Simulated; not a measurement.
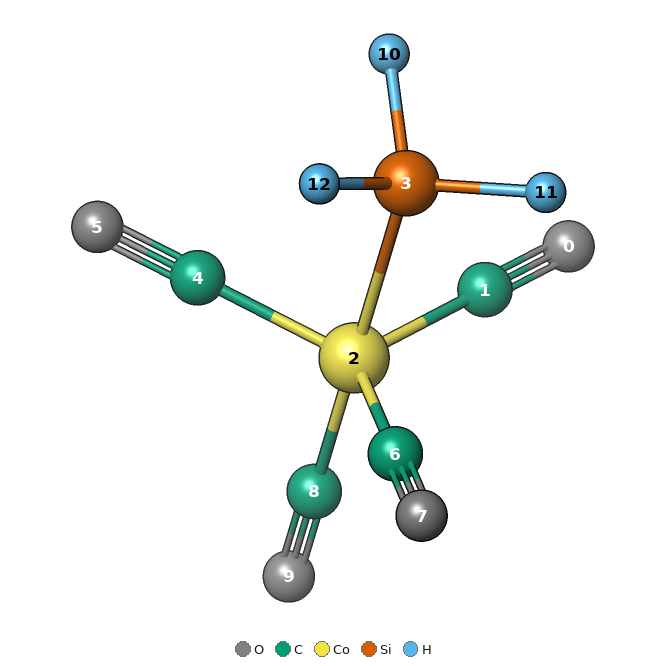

The picture shows the input geometry. Atoms are numbered from 0, in the order of the input.

Input file:

```yaml
crystal:
  periodic: [false, false, false]
  atoms:
    - {symbol: O, position_ang: [0.238649, -0.175227, 2.885309]}
    - {symbol: C, position_ang: [0.328234, 0.044562, 1.773619]}
    - {symbol: Co, position_ang: [0.475209, 0.393638, 0.036392]}
    - {symbol: Si, position_ang: [-1.315446, -1.089636, -0.101378]}
    - {symbol: C, position_ang: [-0.695578, 1.510287, -0.701064]}
    - {symbol: O, position_ang: [-1.440504, 2.228225, -1.172059]}
    - {symbol: C, position_ang: [1.256474, -0.818229, -1.004059]}
    - {symbol: O, position_ang: [1.760237, -1.590207, -1.669232]}
    - {symbol: C, position_ang: [1.845015, 1.528285, 0.141960]}
    - {symbol: O, position_ang: [2.716088, 2.249718, 0.209240]}
    - {symbol: H, position_ang: [-2.481602, -0.586005, 0.671417]}
    - {symbol: H, position_ang: [-0.943061, -2.422146, 0.443209]}
    - {symbol: H, position_ang: [-1.743713, -1.273285, -1.513364]}
basis:
  gaussian: {orbitals: "6-31G*"}
hamiltonian: {xc: {name: BLYP}}
md: {timestep: 1 fs, n_steps: 30, ensemble: nvt_langevin, temperature: 700, initial_velocities: maxwell_boltzmann, friction: 0.01, seed: 793}
```

Command:

```sh
dft run in.yaml --threads 4 --pin off --events-out ev --progress --plain --max-ram 66560MiB --backend cpu
```

Result (its end):

```
mean field -57886.97130470 eV, -2127.3069582494 hartree, gradient 1.4e-5 eV, S^2 0.000000; 1 other end points of the search recorded, 0 dependent functions left out
the calculation of the forces begins
reference -57886.97173787 eV, -2127.3069741681 hartree; 50, 50 occupied and 131, 131 virtual orbitals, 1894 factors
md step    30: t =    30.00 fs  T =   593.9 K  F+E_penalty+E_count = -57886.97130470 eV  E_kin = 0.997912 eV  (42 SCF iters)
Total energy: -57886.97173787 eV, -2127.3069741681 hartree
Atom 0 at     0.287026    -0.044968     3.037622 Å, force    -0.094910    -0.304863     1.884040 eV/Å
Atom 1 at     0.318869     0.060454     1.895684 Å, force     0.118349     0.559781    -2.646850 eV/Å
Atom 2 at     0.456904     0.365701     0.096958 Å, force     1.036888     0.763639    -0.661777 eV/Å
Atom 3 at    -1.226723    -1.194201    -0.142011 Å, force    -0.904221    -0.431385     0.324206 eV/Å
Atom 4 at    -0.683130     1.527268    -0.726501 Å, force    -1.044458     1.175792     0.862079 eV/Å
Atom 5 at    -1.441026     2.397311    -0.978245 Å, force     1.040329    -1.277889    -0.123047 eV/Å
Atom 6 at     1.230392    -0.779485    -1.079070 Å, force    -0.060270     0.368697     0.824282 eV/Å
Atom 7 at     1.776346    -1.488466    -1.815165 Å, force     0.189022    -0.341994    -0.487751 eV/Å
Atom 8 at     1.898273     1.572248     0.091987 Å, force    -0.475269    -0.278120     0.002042 eV/Å
Atom 9 at     2.754945     2.346522    -0.057523 Å, force    -0.322453    -0.359815     0.159957 eV/Å
Atom 10 at    -2.469113    -0.834827     0.681205 Å, force     0.593796    -0.289201     0.107574 eV/Å
Atom 11 at    -0.687618    -2.591931     0.065631 Å, force    -0.218886     0.207290     0.349033 eV/Å
Atom 12 at    -1.874523    -1.315052    -1.464780 Å, force     0.142084     0.208067    -0.593786 eV/Å
Dipole moment:     0.116229     0.022930    -0.001121 e Å
```

The run converged.

Run time: the run behind this (13 atoms in its input) took 88 s of wall time on 4 threads of AMD EPYC 7R13. The host was shared, and the program was a development build.
